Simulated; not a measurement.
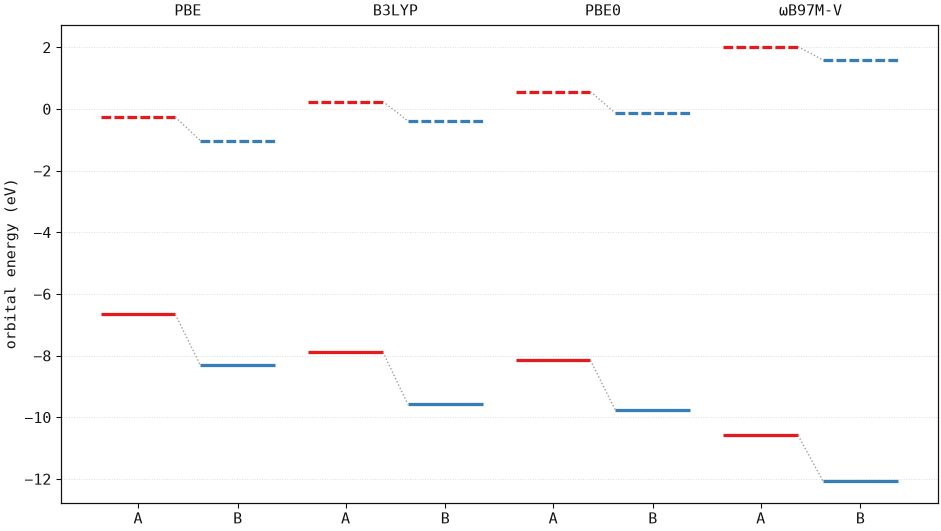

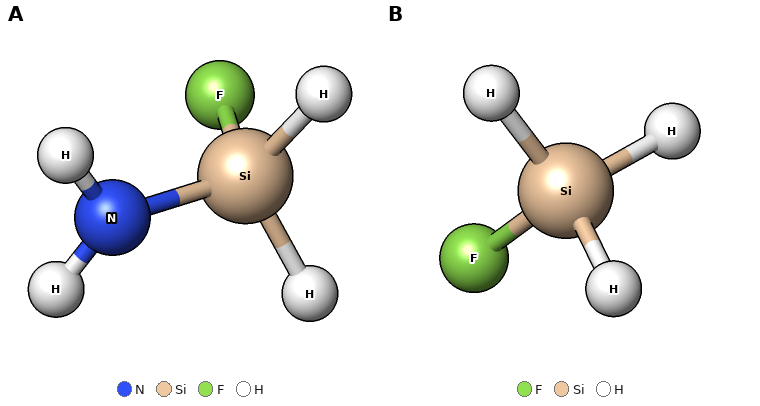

One change: A, SiNH₄F (SMILES N[SiH2]F), becomes B, SiH₃F (SMILES F[SiH3]). NH₂ on Si is replaced by H. HOMO (solid) and LUMO (dashed) computed in def2-TZVPP at PBE0-D4/def2-TZVP geometries, both minima by their frequencies, gas phase. Empty levels above zero depend strongly on the basis.

### What does the change do to HOMO and LUMO?

PBE: the HOMO falls by 1.64 eV, the LUMO falls by 0.76 eV, and the separation goes from 6.40 to 7.28 eV. B3LYP: the HOMO falls by 1.69 eV, the LUMO falls by 0.63 eV, and the separation goes from 8.13 to 9.19 eV. PBE0: the HOMO falls by 1.62 eV, the LUMO falls by 0.70 eV, and the separation goes from 8.72 to 9.64 eV. ωB97M-V: the HOMO falls by 1.48 eV, the LUMO falls by 0.43 eV, and the separation goes from 12.61 to 13.65 eV.

### Do the functionals agree on the effect?

They agree on the direction for both levels; the HOMO shift lies between −1.69 and −1.48 eV and the LUMO shift between −0.76 and −0.43 eV, while the separations themselves differ by up to 6.4 eV between functionals.
